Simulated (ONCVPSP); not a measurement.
## Run report: Cu, pseudopotential generation

System: copper (Cu, Z = 29), core [Ne] 3s2, reference valence 3p6 3d10 4s1, valence charge 17.
Method: ONCV potential, BLYP, scalar-relativistic, made with ONCVPSP 4.0.1.

Summary:

- outcome: generated, with a ghost state
- cutoffs needed: 51 Ha and 154 Ha (the cutoffs at which the residual kinetic energy of the hardest occupied pseudo-wave falls to 1 and 0.1 mHa per electron)
- ghost test: GHOST(-) flagged for s at -195.8 eV; no localised positive-energy state flagged
- configuration tests: 1 of 4 tests not solved
- rms error of d²Exc/dni dnj: 3.08 mHa without and 1.03 mHa with the model core
- largest excitation error among the tests solved: +19 meV (all-electron minus pseudo) for 3p6 3d9 4s0
- range over which the phases arctan(r R′/R) at the test radius agree within 0.05 rad (a looser test near the poles than one of phase shifts): s: up to about 3.1 Ha; p: over the whole range computed; d: over the whole range computed; f: not judged, local potential alone
- hardware: 1 CPU thread, shared host
- wall time: 4.2 s

Remarks:

The potential has a bound ghost state, so it can't be used as it stands. Warnings of the program, in the generation or the tests: wellstate: negative energy specified for n= 4 l= 1; psatom: WARNING lschvkbb convergence error n,l,iter= 3 2 3.

The input:
```
# ATOM AND REFERENCE CONFIGURATION
# atsym  z   nc   nv     iexc    psfile
  Cu 29.00    4    3  -106131      upf
#
#   n    l    f
    1    0    2.00
    2    0    2.00
    2    1    6.00
    3    0    2.00
    3    1    6.00
    3    2   10.00
    4    0    1.00
#
# PSEUDOPOTENTIAL AND OPTIMIZATION
# lmax
    2
#
#   l,   rc,      ep,       ncon, nbas, qcut
    0    2.15    0.00    5    8    2.50
    1    0.75    0.00    3    7    9.00
    2    1.50    0.00    4    8   12.60
#
# LOCAL POTENTIAL
# lloc, lpopt,  rc(5),   dvloc0
    4    5    0.70    1.00
#
# VANDERBILT-KLEINMAN-BYLANDER PROJECTORs
# l, nproj, debl
    0    2    1.50
    1    2    1.20
    2    3    1.70
#
# MODEL CORE CHARGE
# icmod, fcfact, rcfact
    3    5.25    1.65
#
# LOG DERIVATIVE ANALYSIS
# epsh1, epsh2, depsh
   -4.00    5.00    0.02
#
# OUTPUT GRID
# rlmax, drl
    6.00    0.01
#
# TEST CONFIGURATIONS
# ncnf
    4
# nvcnf
#   n    l    f
    3
    3    1    6.00
    3    2   10.00
    4    0    0.00
#
    3
    3    1    6.00
    3    2    9.00
    4    0    0.00
#
    3
    3    1    6.00
    3    2    8.00
    4    0    0.00
#
    4
    3    1    6.00
    3    2   10.00
    4    0    0.00
    4    1    1.00
#
```

Command:
```bash
oncvpsp.x < Cu.dat > Cu.out
```

The program's output (extracts):
```
ONCVPSP  (Optimized Norm-Conservinng Vanderbilt PSeudopotential)
scalar-relativistic version 4.0.1

#   n    l    f        energy (Ha)
    1    0    2.00    -3.2537190E+02
    2    0    2.00    -3.9053501E+01
    2    1    6.00    -3.3715244E+01
    3    0    2.00    -4.2076803E+00
    3    1    6.00    -2.6467283E+00
    3    2   10.00    -1.8404156E-01
    4    0    1.00    -1.7091160E-01

Reference configufation results
  iterations    49
  all-electron total energy (Ha)   -1.65520916D+03

Begin loop to  construct optimized pseudo wave functions
and semi-local pseudopoentials for all angular momenta

   Wellstate for l =  0  n =  6
     eigenvalue =   1.3291
     asymptotic potential =   1.8291
     half-point radius =  5.1415

Calculating optimized projector #   1

 for l=   0

    Fraction of norm inside rc  0.290485
    Optimizing pswf for qcut=   2.51 a_B^-1,  ecut=   3.14 Ha
    Residual kinetic energy error=  8.62D-03 Ha

    Energy error per electron        Cutoff
         Ha          eV             Ha
         0.01000     0.27211        2.94
         0.00100     0.02721       12.27
         0.00010     0.00272       29.62
         0.00001     0.00027       35.48

Calculating optimized projector #   2

 for l=   0

    Fraction of norm inside rc  0.126077
    Optimizing pswf for qcut=   2.51 a_B^-1,  ecut=   3.14 Ha
    Residual kinetic energy error=  5.65D-02 Ha

    Energy error per electron        Cutoff
         Ha          eV             Ha
         0.01000     0.27211        4.47
         0.00100     0.02721       13.77
         0.00010     0.00272       37.30
         0.00001     0.00027       48.36

WARNING wellstate: negative energy specified for n= 4 l=  1
WARNING scattering state with energy  0.25000000
WARNING will be used for the first projector

   Wellstate for l =  1  n =  4
     eigenvalue =   0.2500
     asymptotic potential =   0.7500
     half-point radius =  3.6118

Calculating optimized projector #   1

 for l=   1

    Fraction of norm inside rc  0.561649
    Optimizing pswf for qcut=   9.02 a_B^-1,  ecut=  40.65 Ha
    Residual kinetic energy error=  1.52D-03 Ha

    Energy error per electron        Cutoff
         Ha          eV             Ha
         0.01000     0.27211       33.70
         0.00100     0.02721       42.93
         0.00010     0.00272      153.55
         0.00001     0.00027      387.24

Calculating optimized projector #   2

 for l=   1

    Fraction of norm inside rc  0.030137
    Optimizing pswf for qcut=   9.02 a_B^-1,  ecut=  40.65 Ha
    Residual kinetic energy error=  1.90D-04 Ha

    Energy error per electron        Cutoff
         Ha          eV             Ha
         0.01000     0.27211       24.77
         0.00100     0.02721       34.44
         0.00010     0.00272       43.73
         0.00001     0.00027      114.47

   Wellstate for l =  2  n =  5
     eigenvalue =   1.5160
     asymptotic potential =   2.0160
     half-point radius =  4.2503

   Wellstate for l =  2  n =  5
     eigenvalue =   3.2160
     asymptotic potential =   3.7160
     half-point radius =  2.8071

Calculating optimized projector #   1

 for l=   2

    Fraction of norm inside rc  0.815346
    Optimizing pswf for qcut=  12.60 a_B^-1,  ecut=  79.34 Ha
    Residual kinetic energy error=  8.78D-06 Ha

    Energy error per electron        Cutoff
         Ha          eV             Ha
         0.01000     0.27211       43.28
         0.00100     0.02721       51.43
         0.00010     0.00272       58.09
         0.00001     0.00027       68.78

Calculating optimized projector #   2

 for l=   2

    Fraction of norm inside rc  0.071446
    Optimizing pswf for qcut=  12.60 a_B^-1,  ecut=  79.34 Ha
    Residual kinetic energy error=  1.86D-08 Ha

    Energy error per electron        Cutoff
         Ha          eV             Ha
         0.01000     0.27211       40.39
         0.00100     0.02721       50.96
         0.00010     0.00272       59.54
         0.00001     0.00027       66.52

Calculating optimized projector #   3

 for l=   2

    Fraction of norm inside rc  0.165918
    Optimizing pswf for qcut=  12.60 a_B^-1,  ecut=  79.34 Ha
    Residual kinetic energy error=  4.61D-07 Ha

    Energy error per electron        Cutoff
         Ha          eV             Ha
         0.01000     0.27211       47.75
         0.00100     0.02721       58.08
         0.00010     0.00272       66.36
         0.00001     0.00027       72.63

Construct Vanderbilt / Kleinmman-Bylander projectors

B matrix Hermiticity error, ll=   0
   1   2   -5.2105E-05

  Orthonormal projector coefficients  1.1700E+01  8.8950E-01

B matrix Hermiticity error, ll=   1
   1   2    3.5447E-04

  Orthonormal projector coefficients  1.1430E+01  1.9948E+00

B matrix Hermiticity error, ll=   2
   1   2   -1.5589E-04
   1   3   -3.4277E-04
   2   3   -9.0516E-05

  Orthonormal projector coefficients -5.1345E+00 -4.0889E+00  2.4739E+00

Model core correction analysis
  based on d2Exc/dn_idn_j

d2excae - all-electron derivatives

   -3.765031D-02   -2.664859D-02   -2.095159D-03
   -2.664878D-02   -2.369405D-02   -6.909651D-03
   -2.095024D-03   -6.907977D-03   -2.902898D-02

d2excps - pseudofunction derivatives with no core correction

   -4.468915D-02   -3.022215D-02   -1.809154D-03
   -3.022245D-02   -2.690458D-02   -6.980686D-03
   -1.809010D-03   -6.978997D-03   -2.915888D-02

rms 2nd derivative error    3.083734E-03

rmatch, rhocmatch    0.3851   49.7459

Teter function model core charge with specified parameters

d2excps - pseudofunction derivatives with core correction

   -3.650777D-02   -2.788330D-02   -1.772298D-03
   -2.788339D-02   -2.591974D-02   -6.968087D-03
   -1.772151D-03   -6.966398D-03   -2.916005D-02

rms 2nd derivative error    1.029581E-03

Pseudoatom total energy -145.398146

Diagnostic tests using Vanderbilt-Kleinman-Bylander pseudopotentials
  1 or more projectors used as specified by nproj input data

   l    rcore       rmatch      e in        delta e   norm test  slope test

   0   2.1568015   2.2222867  -0.1709116  -0.0000005   1.0000163   0.9999730
   0   2.1568015   2.2222867   1.3290884   0.0000004   1.0001486   1.0001486

   1   0.7526024   0.7754530  -2.6467283   0.0000310   1.0002267   1.0003904
   1   0.7526024   0.7754530   0.2500000   0.0002123   1.0005274   1.0005274

   2   1.5063689   1.5521055  -0.1840416  -0.0000006   1.0001456   1.0001558
   2   1.5063689   1.5521055   1.5159584   0.0000255   1.0002427   1.0002427
   2   1.5063689   1.5521055   3.2159584   0.0000848   1.0002248   1.0002248

 Testing for bound ghosts
   n   l    E NL Schr. Eq   E Basis Diag.   E Cutoff

       0                       -7.196993     55.99  WARNING - GHOST(-)
   1   0       -0.170912       -0.162250     55.99

   2   1       -2.646697       -2.637650    391.37

   3   2       -0.184042       -0.181324    195.43

 Testing for highly-localized positive-energy ghosts
       l    <radius>/rc     E Basis Diag.   E Cutoff

Test configuration 0

   n   l     f        eae           eps        diff
   1   0  2.0000 -325.37190320
   2   0  2.0000  -39.05350137
   2   1  6.0000  -33.71524407
   3   0  2.0000   -4.20768032
   3   1  6.0000   -2.64672832   -2.64669734    3.10D-05
   3   2 10.0000   -0.18404156   -0.18404219   -6.38D-07
   4   0  1.0000   -0.17091160   -0.17091211   -5.04D-07

    Total energies and differences
      AE_ref= -1.65520916D+03  AE_tst= -1.65520916D+03  dif=  0.00D+00
      PS_ref= -1.45398146D+02  PS_tst= -1.45398146D+02  dif=  1.59D-12
      PSP excitation error= -1.59D-12

Test configuration 1

   n   l     f        eae           eps        diff
   1   0  2.0000 -325.69308777
   2   0  2.0000  -39.36526773
   2   1  6.0000  -34.02782829
   3   0  2.0000   -4.52800291
   3   1  6.0000   -2.96808945   -2.96546785    2.62D-03
   3   2 10.0000   -0.50424487   -0.50403542    2.09D-04

    Total energies and differences
      AE_ref= -1.65520916D+03  AE_tst= -1.65490495D+03  dif=  3.04D-01
      PS_ref= -1.45398146D+02  PS_tst= -1.45093867D+02  dif=  3.04D-01
      PSP excitation error= -6.33D-05

Test configuration 2

   n   l     f        eae           eps        diff
   1   0  2.0000 -326.31763129
   2   0  2.0000  -40.00202348
   2   1  6.0000  -34.66317353
   3   0  2.0000   -5.14956587
   3   1  6.0000   -3.58469501   -3.58244523    2.25D-03
   3   2  9.0000   -1.08987492   -1.08798054    1.89D-03

    Total energies and differences
      AE_ref= -1.65520916D+03  AE_tst= -1.65411925D+03  dif=  1.09D+00
      PS_ref= -1.45398146D+02  PS_tst= -1.44308926D+02  dif=  1.09D+00
      PSP excitation error=  6.94D-04

Test configuration 3

psatom: WARNING lschvkbb convergence error n,l,iter=   3   2   3
ea(ii),et,emin,emax -1.840422E-01 -2.024464E-01 -2.024464E-01 -2.024464E-01
run_config: WARNING for fully non-local PS atom, stg. 1
 WARNING no output for configuration 4

Test configuration 4

   n   l     f        eae           eps        diff
   1   0  2.0000 -325.44885517
   2   0  2.0000  -39.12515848
   2   1  6.0000  -33.78729560
   3   0  2.0000   -4.28458898
   3   1  6.0000   -2.72416328   -2.72195638    2.21D-03
   3   2 10.0000   -0.26047546   -0.26024404    2.31D-04
   4   1  1.0000   -0.06168711   -0.06168655    5.66D-07

    Total energies and differences
      AE_ref= -1.65520916D+03  AE_tst= -1.65505512D+03  dif=  1.54D-01
      PS_ref= -1.45398146D+02  PS_tst= -1.45244006D+02  dif=  1.54D-01
      PSP excitation error= -1.02D-04
```

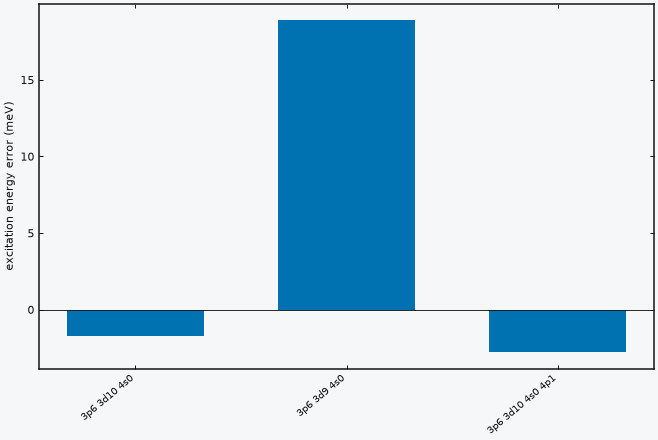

Figure 1. Errors, all-electron minus pseudo, of the energies of valence configurations relative to the unpolarised reference 3p6 3d10 4s1. Not all tests gave a result: 1 of 4 tests not solved.

- Worst configuration: 3p6 3d9 4s0 (charge +2): the error is +19 meV on an all-electron energy of +29.66 eV relative to the reference, or 0.064 %.
- Errors in meV: 3p6 3d10 4s0: -1.7; 3p6 3d9 4s0: +19; 3p6 3d10 4s0 4p1: -2.8.
- Configurations within 10 meV and within 50 meV: 2 and 3 of 3. The potential isn't sound: its ghost test gives GHOST(-) flagged for s at -195.8 eV; no localised positive-energy state flagged.

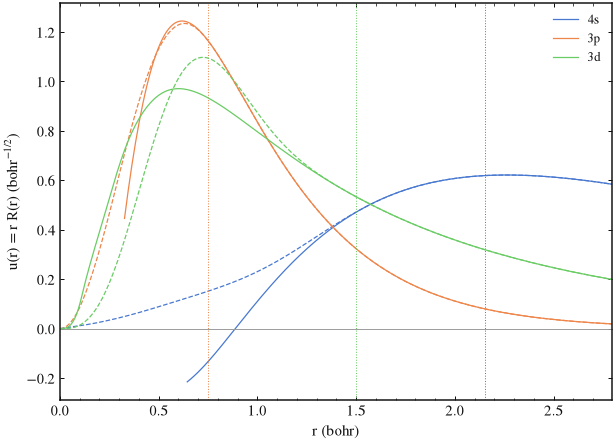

Figure 2. Pseudo-waves (dashed) against the all-electron radial functions (solid). Dotted lines mark the matching radii. The innermost oscillations of some all-electron curves aren't drawn. Pseudo-waves: 4s has no node; 3p has no node; 3d has no node.

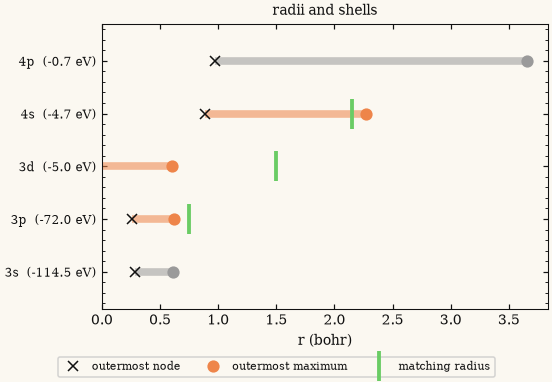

Figure 3. Outer shells of the all-electron reference atom: each bar runs from the outermost node (or the nucleus) to the outermost maximum of u(r); the tick is the radius chosen for the pseudo-wave. Shells without a tick have no pseudo-wave of their own. Levels, nodes and maxima are from ld1.x, scalar-relativistic.

- Radii against the shells: 3p: 0.75 bohr, outside the maximum; 3d: 1.50 bohr, outside the maximum; 4s: 2.15 bohr, between node and maximum.
